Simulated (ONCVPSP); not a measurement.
**Pseudopotential generation, with input and output: Ne**

- system: neon (Ne, Z = 10), core [He], reference valence 2s2 2p6, valence charge 8.
- method: ONCV potential, PBE, scalar-relativistic, made with ONCVPSP 4.0.1

**Input file**
```
# ATOM AND REFERENCE CONFIGURATION
# atsym  z   nc   nv     iexc    psfile
  Ne 10.00    1    2        4      upf
#
#   n    l    f
    1    0    2.00
    2    0    2.00
    2    1    6.00
#
# PSEUDOPOTENTIAL AND OPTIMIZATION
# lmax
    2
#
#   l,   rc,      ep,       ncon, nbas, qcut
    0    0.40    0.00    3    7   14.80
    1    1.00    0.00    3    6   15.80
    2    1.00    0.24    3    6    8.20
#
# LOCAL POTENTIAL
# lloc, lpopt,  rc(5),   dvloc0
    4    5    0.40   -1.00
#
# VANDERBILT-KLEINMAN-BYLANDER PROJECTORs
# l, nproj, debl
    0    2    3.80
    1    2    3.80
    2    2    2.90
#
# MODEL CORE CHARGE
# icmod, fcfact, rcfact
    3    3.00    1.75
#
# LOG DERIVATIVE ANALYSIS
# epsh1, epsh2, depsh
   -3.00    5.00    0.02
#
# OUTPUT GRID
# rlmax, drl
    6.00    0.01
#
# TEST CONFIGURATIONS
# ncnf
    4
# nvcnf
#   n    l    f
    2
    2    0    2.00
    2    1    5.00
#
    2
    2    0    2.00
    2    1    4.00
#
    2
    2    0    2.00
    2    1    3.00
#
    2
    2    0    1.00
    2    1    6.00
#
```

Hardware: 1 CPU thread, shared host.

Launched with:
```bash
oncvpsp.x < Ne.dat > Ne.out
```

**Log (extracts)**
```
ONCVPSP  (Optimized Norm-Conservinng Vanderbilt PSeudopotential)
scalar-relativistic version 4.0.1

#   n    l    f        energy (Ha)
    1    0    2.00    -3.0531504E+01
    2    0    2.00    -1.3378628E+00
    2    1    6.00    -4.9001745E-01

Reference configufation results
  iterations    22
  all-electron total energy (Ha)   -1.29013445D+02

Begin loop to  construct optimized pseudo wave functions
and semi-local pseudopoentials for all angular momenta

   Wellstate for l =  0  n =  3
     eigenvalue =   2.4621
     asymptotic potential =   2.9621
     half-point radius =  1.4914

Calculating optimized projector #   1

 for l=   0

    Fraction of norm inside rc  0.064345
    Optimizing pswf for qcut=  14.81 a_B^-1,  ecut= 109.71 Ha
    Residual kinetic energy error=  3.24D-02 Ha

    Energy error per electron        Cutoff
         Ha          eV             Ha
         0.01000     0.27211      329.28
         0.00100     0.02721      954.71
         0.00010     0.00272     1288.53

Calculating optimized projector #   2

 for l=   0

    Fraction of norm inside rc  0.019689
    Optimizing pswf for qcut=  14.81 a_B^-1,  ecut= 109.71 Ha
    Residual kinetic energy error=  6.06D-03 Ha

    Energy error per electron        Cutoff
         Ha          eV             Ha
         0.01000     0.27211       49.95
         0.00100     0.02721     1141.61
         0.00010     0.00272     1444.51
         0.00001     0.00027     1906.41

   Wellstate for l =  1  n =  4
     eigenvalue =   3.3100
     asymptotic potential =   3.8100
     half-point radius =  2.5441

Calculating optimized projector #   1

 for l=   1

    Fraction of norm inside rc  0.611657
    Optimizing pswf for qcut=  15.79 a_B^-1,  ecut= 124.65 Ha
    Residual kinetic energy error=  3.66D-08 Ha

    Energy error per electron        Cutoff
         Ha          eV             Ha
         0.01000     0.27211       55.71
         0.00100     0.02721       72.32
         0.00010     0.00272       86.06
         0.00001     0.00027       97.42

Calculating optimized projector #   2

 for l=   1

    Fraction of norm inside rc  0.068097
    Optimizing pswf for qcut=  15.79 a_B^-1,  ecut= 124.65 Ha
    Residual kinetic energy error=  2.85D-08 Ha

    Energy error per electron        Cutoff
         Ha          eV             Ha
         0.01000     0.27211       52.71
         0.00100     0.02721       72.19
         0.00010     0.00272       88.21
         0.00001     0.00027      101.24

   Wellstate for l =  2  n =  3
     eigenvalue =   0.2400
     asymptotic potential =   0.7400
     half-point radius = 10.0861

   Wellstate for l =  2  n =  4
     eigenvalue =   3.1400
     asymptotic potential =   3.6400
     half-point radius =  2.6332

Calculating optimized projector #   1

 for l=   2

    Fraction of norm inside rc  0.000234
    Optimizing pswf for qcut=   8.19 a_B^-1,  ecut=  33.51 Ha
    Residual kinetic energy error=  5.40D-07 Ha

    Energy error per electron        Cutoff
         Ha          eV             Ha
         0.01000     0.27211        0.60
         0.00100     0.02721        1.63
         0.00010     0.00272        7.38
         0.00001     0.00027       18.63

Calculating optimized projector #   2

 for l=   2

    Fraction of norm inside rc  0.080882
    Optimizing pswf for qcut=   8.19 a_B^-1,  ecut=  33.51 Ha
    Residual kinetic energy error=  6.47D-04 Ha

    Energy error per electron        Cutoff
         Ha          eV             Ha
         0.01000     0.27211       19.21
         0.00100     0.02721       31.37
         0.00010     0.00272       43.49
         0.00001     0.00027      116.02

Construct Vanderbilt / Kleinmman-Bylander projectors

B matrix Hermiticity error, ll=   0
   1   2    2.3686E-04

  Orthonormal projector coefficients -2.6027E+02  2.6052E+01

B matrix Hermiticity error, ll=   1
   1   2   -2.5548E-04

  Orthonormal projector coefficients -4.6587E+00 -3.6248E+00

B matrix Hermiticity error, ll=   2
   1   2    2.4841E-06

  Orthonormal projector coefficients -2.9522E+01 -6.7887E+00

Model core correction analysis
  based on d2Exc/dn_idn_j

d2excae - all-electron derivatives

   -5.607774D-02   -4.793325D-02
   -4.793455D-02   -4.673567D-02

d2excps - pseudofunction derivatives with no core correction

   -5.479545D-02   -4.960782D-02
   -4.960874D-02   -4.841889D-02

rms 2nd derivative error    1.587813E-03

rmatch, rhocmatch    0.2821   31.9446

Teter function model core charge with specified parameters

d2excps - pseudofunction derivatives with core correction

   -5.399154D-02   -4.843428D-02
   -4.843528D-02   -4.640850D-02

rms 2nd derivative error    1.113669E-03

Pseudoatom total energy  -34.919635

Diagnostic tests using Vanderbilt-Kleinman-Bylander pseudopotentials
  1 or more projectors used as specified by nproj input data

   l    rcore       rmatch      e in        delta e   norm test  slope test

   0   0.4015457   0.4137375  -1.3378628  -0.0001712   0.9999615   1.0002074
   0   0.4015457   0.4137375   2.4621372  -0.0026361   1.0006227   1.0006227

   1   1.0028271   1.0332751  -0.4900175  -0.0000162   1.0000611   1.0000750
   1   1.0028271   1.0332751   3.3099825   0.0000207   1.0002483   1.0002483

   2   1.0028271   1.0332751   0.2400000  -0.0001629   1.0000938   1.0000938
   2   1.0028271   1.0332751   3.1400000  -0.0000942   1.0001687   1.0001687

 Testing for bound ghosts
   n   l    E NL Schr. Eq   E Basis Diag.   E Cutoff

       0                      -27.390440   1604.45  WARNING - GHOST(-)
   1   0       -1.338034        0.017654   1604.45

   2   1       -0.490034       -0.472347    152.96

 Testing for highly-localized positive-energy ghosts
       l    <radius>/rc     E Basis Diag.   E Cutoff

       2        0.606026        8.669499    179.18  WARNING - GHOST(+)

Test configuration 0

   n   l     f        eae           eps        diff
   1   0  2.0000  -30.53150383
   2   0  2.0000   -1.33786275   -1.33803400   -1.71D-04
   2   1  6.0000   -0.49001745   -0.49003362   -1.62D-05

    Total energies and differences
      AE_ref= -1.29013445D+02  AE_tst= -1.29013445D+02  dif=  0.00D+00
      PS_ref= -3.49196347D+01  PS_tst= -3.49196347D+01  dif=  7.11D-14
      PSP excitation error= -7.11D-14

Test configuration 1

   n   l     f        eae           eps        diff
   1   0  2.0000  -31.36218146
   2   0  2.0000   -2.04510668   -2.04558460   -4.78D-04
   2   1  5.0000   -1.18609781   -1.18544759    6.50D-04

    Total energies and differences
      AE_ref= -1.29013445D+02  AE_tst= -1.28187498D+02  dif=  8.26D-01
      PS_ref= -3.49196347D+01  PS_tst= -3.40938411D+01  dif=  8.26D-01
      PSP excitation error=  1.53D-04

Test configuration 2

   n   l     f        eae           eps        diff
   1   0  2.0000  -32.39325442
   2   0  2.0000   -2.87122970   -2.87143487   -2.05D-04
   2   1  4.0000   -2.01471202   -2.01161919    3.09D-03

    Total energies and differences
      AE_ref= -1.29013445D+02  AE_tst= -1.26597431D+02  dif=  2.42D+00
      PS_ref= -3.49196347D+01  PS_tst= -3.25053428D+01  dif=  2.41D+00
      PSP excitation error=  1.72D-03

Test configuration 3

   n   l     f        eae           eps        diff
   1   0  2.0000  -33.60961271
   2   0  2.0000   -3.79787958   -3.79631077    1.57D-03
   2   1  3.0000   -2.96011448   -2.95122775    8.89D-03

    Total energies and differences
      AE_ref= -1.29013445D+02  AE_tst= -1.24119418D+02  dif=  4.89D+00
      PS_ref= -3.49196347D+01  PS_tst= -3.00328436D+01  dif=  4.89D+00
      PSP excitation error=  7.24D-03

Test configuration 4

   n   l     f        eae           eps        diff
   1   0  2.0000  -31.36161420
   2   0  1.0000   -2.05268619   -2.05254072    1.45D-04
   2   1  6.0000   -1.19130348   -1.19191172   -6.08D-04

    Total energies and differences
      AE_ref= -1.29013445D+02  AE_tst= -1.27327296D+02  dif=  1.69D+00
      PS_ref= -3.49196347D+01  PS_tst= -3.32334597D+01  dif=  1.69D+00
      PSP excitation error= -2.59D-05
```

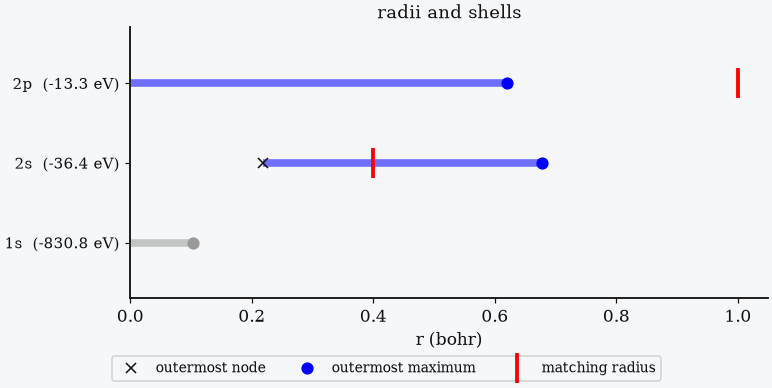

*Outer shells of the all-electron reference atom: each bar runs from the outermost node (or the nucleus) to the outermost maximum of u(r); the tick is the radius chosen for the pseudo-wave. Shells without a tick have no pseudo-wave of their own. Levels, nodes and maxima are from ld1.x, scalar-relativistic.*

- Radii against the shells: 2s: 0.40 bohr, between node and maximum; 2p: 1.00 bohr, outside the maximum.

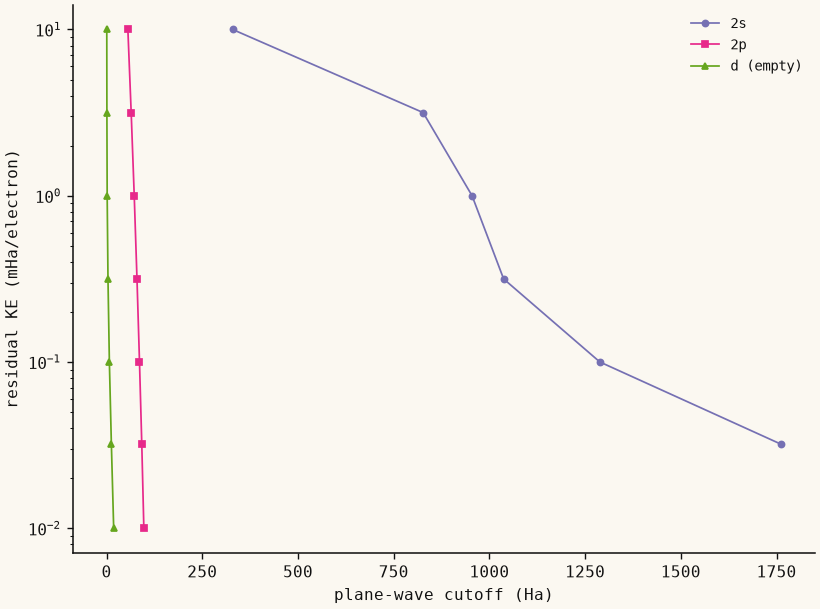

*Residual kinetic energy of the pseudo-waves (the first of each channel, and further valence shells) beyond the plane-wave cutoff, as the generator prints it.*

- Hardest wave at 1 mHa per electron: 2s, with rc = 0.40 bohr and qcut = 14.8 1/bohr. The optimisation minimises, but can't always remove, the kinetic energy above qcut²/2 = 109.5 Ha, and a larger rc would as a rule soften the wave at some cost in transferability.
- Cutoffs for the occupied states: 955 Ha for 1 mHa and 1289 Ha for 0.1 mHa per electron. The first is set by 2s.
- Cutoffs for 1 mHa per electron: 2s: 955 Ha; 2p: 72 Ha; d (empty): 1.6 Ha. The potential isn't sound: its ghost test gives GHOST(-) flagged for s at -745.3 eV; GHOST(+) flagged for d at 235.9 eV.

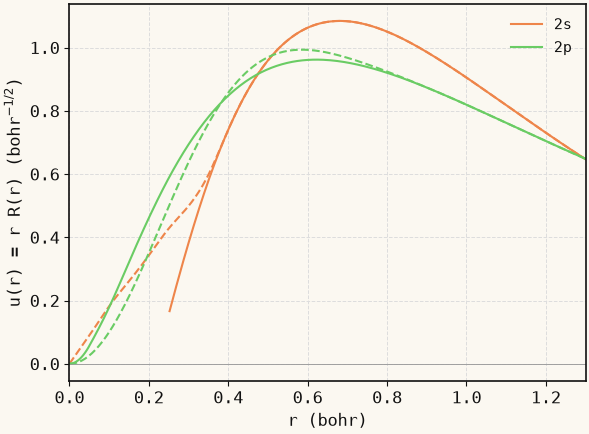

*All-electron valence functions (solid) with their pseudo partners (dashed). The innermost oscillations of some all-electron curves aren't drawn. Reference configuration 2s2 2p6.*

- Matching radii: 2s at 0.40 bohr; 2p at 1.00 bohr. The curves merge smoothly, so the plot gives these only roughly.
- Nodes of the pseudo-waves: 2s has no node; 2p has no node.
- Cutoffs needed: 955 Ha (loose) and 1289 Ha (tight), as the cutoffs at which the residual kinetic energy of the hardest occupied pseudo-wave falls to 1 and 0.1 mHa per electron.

**Key numbers**

- outcome: generated, with a ghost state
- cutoffs needed: 955 Ha and 1289 Ha (the cutoffs at which the residual kinetic energy of the hardest occupied pseudo-wave falls to 1 and 0.1 mHa per electron)
- ghost test: GHOST(-) flagged for s at -745.3 eV; GHOST(+) flagged for d at 235.9 eV
- largest excitation error: +197 meV (all-electron minus pseudo) for 2s2 2p3, out of 4 test configurations
- rms error of d²Exc/dni dnj: 1.59 mHa without and 1.11 mHa with the model core
- range over which the phases arctan(r R′/R) at the test radius agree within 0.05 rad (a looser test near the poles than one of phase shifts): s: over the whole range computed; p: over the whole range computed; d: over the whole range computed; f: not judged, local potential alone
- wall time: 3.9 s

**Notes**

The potential has a bound ghost state, so it can't be used as it stands.
